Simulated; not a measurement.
# Run report: ErC2, single-point calculation

System: ErC2 (I4/mmm, 6 atoms in the cell).
Method: DFT PBE, scalar-relativistic, plane waves, PAW.

The structure was built on a prototype by a generator; it need not be a known phase. The run did not end well. It belongs to a series of runs on one base structure; here: antiferromagnetic, doubled cell, propagation vector (0, 1/2, 0). Figures and captions count atoms from 1; the log counts them from 0 in places.

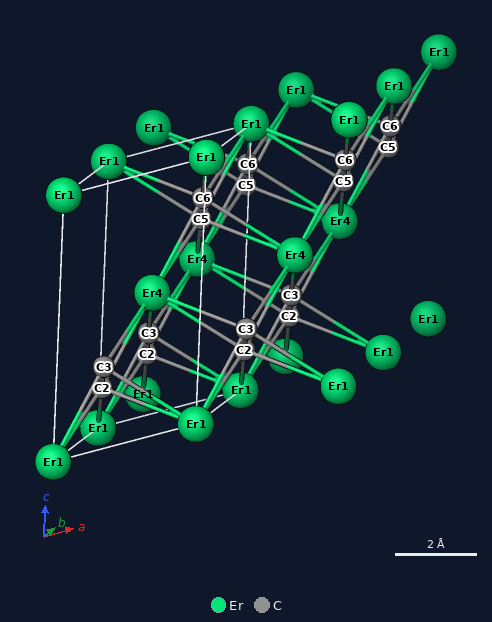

Figure 1. The input geometry (ball-and-stick view of the reduced cell, repeated 2 × 2 × 1, seen slightly off an axis; atoms are numbered from 1 in the order of the input). An atom can appear more than once, as a periodic image.

## Input file
```yaml
crystal:
  lattice:
    - [-1.8466992191, 1.8466992191, 3.1157606194]
    - [3.6933984381, -3.6933984381, 6.2315212388]
    - [1.8466992191, 1.8466992191, -3.1157606194]
  atoms:
    - { symbol: Er, position: [1.0, 1.0, 1.0], spin: 3.0 }
    - { symbol: C, position: [0.3965882915, 0.1982941458, 0.0] }
    - { symbol: C, position: [0.6034117085, 0.3017058542, 0.0] }
    - { symbol: Er, position: [1.0, 0.5, 1.0], spin: -3.0 }
    - { symbol: C, position: [0.3965882915, 0.6982941458, 0.0] }
    - { symbol: C, position: [0.6034117085, 0.8017058542, 0.0] }
basis:
  ecutwfc: 420
  ecutrho_ratio: 4
kpoints:
  mp_grid: { grid: [14, 7, 14] }
hamiltonian:
  xc: pbe
scf:
  occupations: { method: gaussian, width: 0.05 }
output:
  forces: true
  stress: true
  eigenvalues: true
  populations: true
magnetization:
  spin_polarized: true
```

Hardware: 2 threads of Arm Neoverse V1, 24 GiB of memory available, shared host.

Launch command:
```bash
dft run input.yaml --threads 2 --pin off --max-ram 2662MiB --backend cpu --events-out ev --progress --plain --runs-dir out
```

## What the program printed
```
Er: projections on atomic orbitals take those of the free atom [Kr 4d10] 4f12 5s2 5p6 5d0 6s2, of charge +0.00 (hamiltonian.pseudopotentials.projection_atoms); the dataset's partial waves leave at most 1.3e-4 of an orbital's norm unspanned inside its sphere
Engine: dft, aarch64-unknown-linux-gnu
Pseudopotentials: kind: paw
Pseudopotential: Er, paw, valence charge 22, recommended cutoff 420 eV (normal), Er.paw
Pseudopotential: C, paw, valence charge 4, recommended cutoff 420 eV (normal), C.paw
Functional definition: PBE
  parameter kappa = 0.804
  parameter beta = 0.06672455060314922
  exchange = pbe_x(kappa = kappa, mu = beta*pi^2/3)
  correlation = pbe_c(beta = beta)
Crystal: 6 atoms, lattice volume = 85.005 Å³
Basis set: ecut = 420 eV, 1661 PW (Γ), exchange–correlation on 60×120×60 points (8 copies of the dense FFT grid, shifted against one another)
Bands: 40, of which v1, the nominal top of the filled ones, is band 30 counted from 1 (29 counted from 0)
Symmetry: 4 space group operations
Space group: C2/m (ITA 12), of the structure as read, at distance tolerance 4.4e-5 Å
Magnetic group: BNS 12.63 (UNI 70), of the structure as read, at distance tolerance 4.4e-5 Å
k-points: 372 of 1372
Non-local potential: Er, projectors of the file, l = 0: 3, l = 1: 2, l = 2: 2, l = 3: 3
Non-local potential: C, projectors of the file, l = 0: 2, l = 1: 2, l = 2: 1
PAW form: soft (Blöchl's): semilocal exchange-correlation on the pseudo side does not see the compensation charge
PAW one-centre angular grid: Er, 590 points (default); XC on 64 Gauss nodes
PAW one-centre angular grid: C, 110 points (default); XC on 64 Gauss nodes
Initial density: superposition of atomic densities (chi_scale 0.1, normalization cell, long waves kept (reshape's long-wave potential 0.00 eV rms))
Starting moments: Σ|m| = 6 μB on 2 of 6 sites
Starting magnetic order: antiferromagnet; a translation exchanges its spin sublattices: spin-degenerate at every k-point
Initial wavefunctions: pseudopotential atomic-orbital guess
Functional: x = pbe(κ = 0.804, μ = 0.2195149727645171), c = pbe(β = 0.06672455060314922)
SCF iter   1: F=—  HF=-25179.475492 eV  |F-HF|=—  |Δ(HF+E_count)|=         —  Δρ=4.23e-2 (↑4.23e-2 ↓4.23e-2)  dr2=5.25e0  dr2_m=3.41e-2  M=-0.000 μB ∫|m|=5.059 μB  β_m=0.30  ethr=3.10e-3  ⟨swp⟩=6.0  Hψ=118897  notcnv=0  defer=86
Mixer restart at iter 1: flushing history
preconditioner: auto → Kerker (q_TF=auto, 2.574 Å⁻¹)  [metal: Δε(μ)=0.000 eV  Ē_g=10.782 eV  σ=0.050 eV  W_gap=0.00  n_scr=26 (ndim 8)  ℏωp=30.1 eV  f_vac=0.000  D(μ)=76.39/eV (n_scr^D=3002)]
spin=Collinear: Kerker preconditioning applied to the charge; magnetization (m = ρ↑ − ρ↓) channel mixes plain (no charge-response kernel on spin).
SCF iter   2: F=—  HF=-25178.737120 eV  |F-HF|=—  |Δ(HF+E_count)|=   7.38e-1  Δρ=3.08e-2 (↑3.08e-2 ↓3.08e-2)  dr2=2.75e0  dr2_m=1.87e-2  M=-0.000 μB ∫|m|=5.039 μB  β_m=0.65  ethr=3.10e-3  ⟨swp⟩=2.0  Hψ=39126  notcnv=0  defer=1184
SCF iter   3: F=—  HF=-25177.996229 eV  |F-HF|=—  |Δ(HF+E_count)|=   7.41e-1  Δρ=5.48e-3 (↑5.48e-3 ↓5.48e-3)  dr2=6.32e-2  dr2_m=5.79e-4  M=0.000 μB ∫|m|=5.031 μB  β_m=0.69  ethr=3.10e-3  ⟨swp⟩=3.0  Hψ=53689  notcnv=0  defer=1980
SCF iter   4: F=—  HF=-25177.991663 eV  |F-HF|=—  |Δ(HF+E_count)|=   4.57e-3  Δρ=3.53e-3 (↑3.52e-3 ↓3.53e-3)  dr2=4.02e-2  dr2_m=9.54e-5  M=-0.000 μB ∫|m|=5.011 μB  β_m=0.59  ethr=1.05e-4  ⟨swp⟩=3.2  Hψ=67242  notcnv=0  defer=1978
SCF iter   5: F=—  HF=-25177.961358 eV  |F-HF|=—  |Δ(HF+E_count)|=   3.03e-2  Δρ=1.18e-3 (↑1.18e-3 ↓1.18e-3)  dr2=4.58e-3  dr2_m=1.84e-4  M=0.000 μB ∫|m|=5.035 μB  β_m=0.77  ethr=6.70e-5  ⟨swp⟩=2.9  Hψ=58498  notcnv=0  defer=1978
SCF iter   6: F=—  HF=-25177.964741 eV  |F-HF|=—  |Δ(HF+E_count)|=         —  Δρ=1.27e-2 (↑1.27e-2 ↓1.27e-2)  dr2=3.84e-2  dr2_m=6.54e-2  M=-0.000 μB ∫|m|=5.134 μB  β_m=0.77  ethr=7.63e-6  ⟨swp⟩=2.0  Hψ=42172  notcnv=0  defer=1968
Mixer restart at iter 6: flushing history
iteration 6: the lowest order of the open f orbitals that was found in this iteration's bands is taken; the next order that was found lies 15 meV over it there
SCF iter   7: F=—  HF=-25179.025309 eV  |F-HF|=—  |Δ(HF+E_count)|=         —  Δρ=6.22e-3 (↑6.00e-3 ↓6.22e-3)  dr2=4.65e-2  dr2_m=1.49e-2  M=0.002 μB ∫|m|=5.222 μB  β_m=0.77  ethr=7.63e-6  ⟨swp⟩=3.0  Hψ=70990  notcnv=0  defer=2016
Mixer restart at iter 7: flushing history
SCF iter   8: F=—  HF=-25179.127743 eV  |F-HF|=—  |Δ(HF+E_count)|=         —  Δρ=1.86e-3 (↑1.86e-3 ↓1.84e-3)  dr2=4.21e-3  dr2_m=3.49e-4  M=0.001 μB ∫|m|=5.209 μB  β_m=0.77  ethr=7.63e-6  ⟨swp⟩=3.1  Hψ=75172  notcnv=0  defer=2002
Mixer restart at iter 8: flushing history
SCF iter   9: F=—  HF=-25179.139717 eV  |F-HF|=—  |Δ(HF+E_count)|=   1.20e-2  Δρ=3.61e-3 (↑3.49e-3 ↓3.61e-3)  dr2=3.30e-2  dr2_m=9.47e-4  M=0.002 μB ∫|m|=5.242 μB  β_m=0.47  ethr=7.01e-6  ⟨swp⟩=3.1  Hψ=71508  notcnv=0  defer=2002  recentre
SCF iter  10: F=—  HF=-25179.121689 eV  |F-HF|=—  |Δ(HF+E_count)|=   1.80e-2  Δρ=8.26e-4 (↑8.26e-4 ↓8.02e-4)  dr2=9.46e-4  dr2_m=1.69e-4  M=0.001 μB ∫|m|=5.223 μB  β_m=0.73  ethr=7.01e-6  ⟨swp⟩=3.0  Hψ=76265  notcnv=0  defer=1992
SCF iter  11: F=—  HF=-25179.121458 eV  |F-HF|=—  |Δ(HF+E_count)|=   2.31e-4  Δρ=1.66e-4 (↑1.64e-4 ↓1.66e-4)  dr2=1.30e-4  dr2_m=2.11e-6  M=0.001 μB ∫|m|=5.232 μB  β_m=0.87  ethr=1.58e-6  ⟨swp⟩=2.1  Hψ=55855  notcnv=0  defer=1992
SCF iter  12: F=—  HF=-25179.121478 eV  |F-HF|=—  |Δ(HF+E_count)|=   2.07e-5  Δρ=1.80e-4 (↑8.09e-5 ↓1.80e-4)  dr2=4.08e-5  dr2_m=3.56e-6  M=0.000 μB ∫|m|=5.231 μB  β_m=0.93  ethr=2.17e-7  ⟨swp⟩=2.0  Hψ=52079  notcnv=0  defer=1992
SCF iter  13: F=—  HF=-25179.121559 eV  |F-HF|=—  |Δ(HF+E_count)|=   8.06e-5  Δρ=2.06e-4 (↑2.06e-4 ↓1.26e-4)  dr2=6.63e-5  dr2_m=1.69e-6  M=0.001 μB ∫|m|=5.230 μB  β_m=0.93  ethr=6.80e-8  ⟨swp⟩=3.1  Hψ=59309  notcnv=0  defer=1992
SCF iter  14: F=—  HF=-25179.121512 eV  |F-HF|=—  |Δ(HF+E_count)|=   4.66e-5  Δρ=5.16e-5 (↑2.25e-5 ↓5.16e-5)  dr2=3.71e-6  dr2_m=5.18e-7  M=-0.000 μB ∫|m|=5.229 μB  β_m=0.97  ethr=6.80e-8  ⟨swp⟩=2.2  Hψ=53393  notcnv=0  defer=1992
SCF iter  15: F=—  HF=-25179.783562 eV  |F-HF|=—  |Δ(HF+E_count)|=         —  Δρ=1.41e-2 (↑4.32e-4 ↓1.41e-2)  dr2=1.94e-2  dr2_m=3.88e-2  M=-0.011 μB ∫|m|=5.225 μB  β_m=1.00  ethr=6.19e-9  ⟨swp⟩=2.0  Hψ=52691  notcnv=0  defer=1992
Mixer restart at iter 15: flushing history
SCF iter  16: F=—  HF=-25179.025930 eV  |F-HF|=—  |Δ(HF+E_count)|=   7.58e-1  Δρ=1.39e-3 (↑6.70e-4 ↓1.39e-3)  dr2=1.36e-3  dr2_m=2.94e-4  M=-0.020 μB ∫|m|=5.217 μB  β_m=0.97  ethr=8.33e-5  ⟨swp⟩=2.7  Hψ=54736  notcnv=0  defer=1992
SCF iter  17: F=—  HF=-25179.028239 eV  |F-HF|=—  |Δ(HF+E_count)|=   2.31e-3  Δρ=8.14e-4 (↑6.68e-4 ↓8.14e-4)  dr2=8.81e-4  dr2_m=5.59e-5  M=-0.019 μB ∫|m|=5.219 μB  β_m=0.97  ethr=2.27e-6  ⟨swp⟩=3.0  Hψ=66483  notcnv=0  defer=1990
SCF iter  18: F=—  HF=-25179.028421 eV  |F-HF|=—  |Δ(HF+E_count)|=         —  Δρ=1.09e-3 (↑5.51e-4 ↓1.09e-3)  dr2=1.80e-3  dr2_m=7.84e-5  M=-0.024 μB ∫|m|=5.213 μB  ethr=1.47e-6  ⟨swp⟩=3.0  Hψ=62710  notcnv=0  defer=1975
Mixer restart at iter 18: flushing history
Error: SIGTERM received: cancelled by the caller after 18 completed SCF iterations
```

## What the run reported

| quantity | value |
| --- | --- |
| outcome | stopped at the time limit |
| space group (tolerance 0.01 Å) | I4/mmm (139) |
| wall time | 5.7 min (CPU time 11 min) |
| peak memory | 1.6 GiB |

The run was cut off by its time limit, so the output is incomplete.
